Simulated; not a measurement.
## Redistribution: C4H9NO + C2H6O → C4H8O2 + C2H7N

Species: C4H9NO (butyramide) `CCCC(N)=O`, singlet; C2H6O (ethanol) `CCO`, singlet; C4H8O2 (butyric acid) `CCCC(=O)O`, singlet; C2H7N (ethanamine) `CCN`, singlet. The partners trade NH2 for OH; both sit on C, so the bond types are kept.

Shapes, held fixed at every level: PBE0-D4/def2-TZVP. Flexible molecules stand in one conformer, not always the lowest. Programs: an electronic-structure code. Electronic energies: no zero-point or thermal term.

| level | kind | ΔE (kJ/mol) | less CCSD(T)/CBS estimate |
| --- | --- | --- | --- |
| HF/def2-TZVPP | Hartree–Fock | -6.9 | +4.1 |
| B3LYP-D4/def2-TZVPP | global hybrid | -5.9 | +5.1 |
| wB97M-V/def2-TZVPP | range-separated hybrid | -10.1 | +0.9 |
| B2PLYP/def2-TZVPP | double hybrid | -7.7 | +3.3 |
| CCSD(T)/def2-TZVPP | coupled cluster or CI | -12.9 | -1.9 |
| CCSD/def2-TZVPP | coupled cluster or CI | -12.1 | -1.1 |
| CCSD(T)/CBS estimate | coupled cluster or CI | -11.0 | 0.0 |

The highest level, CCSD(T)/CBS estimate, gives ΔE = -11.0 kJ/mol; the levels span -12.9 to -5.9. The column of differences is taken from that level and isn't an error. No measured value is set beside it here. The CBS estimate extrapolates MP2 from def2-TZVPP and def2-QZVPP and adds CCSD(T) − MP2 in the triple-zeta set, cores frozen.

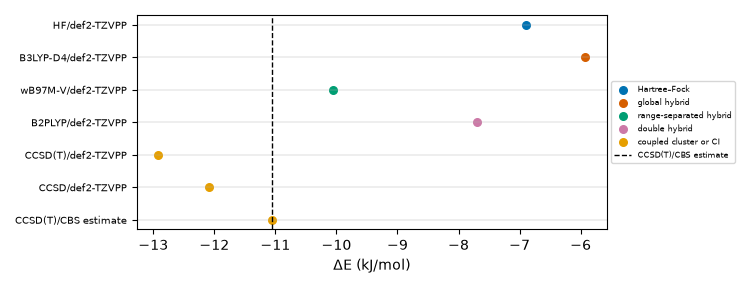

The values of the table, level by level.

Timing: 19 of the runs behind this (inputs of 9 to 15 atoms) took 1.6 s to 2 min of wall time each (median 4.3 s), on 2 threads of AMD EPYC 7R13 (where recorded), plus one NVIDIA H100 GPU for 9 of the runs. Some hosts and some GPUs were shared with other jobs. The program was a development build.
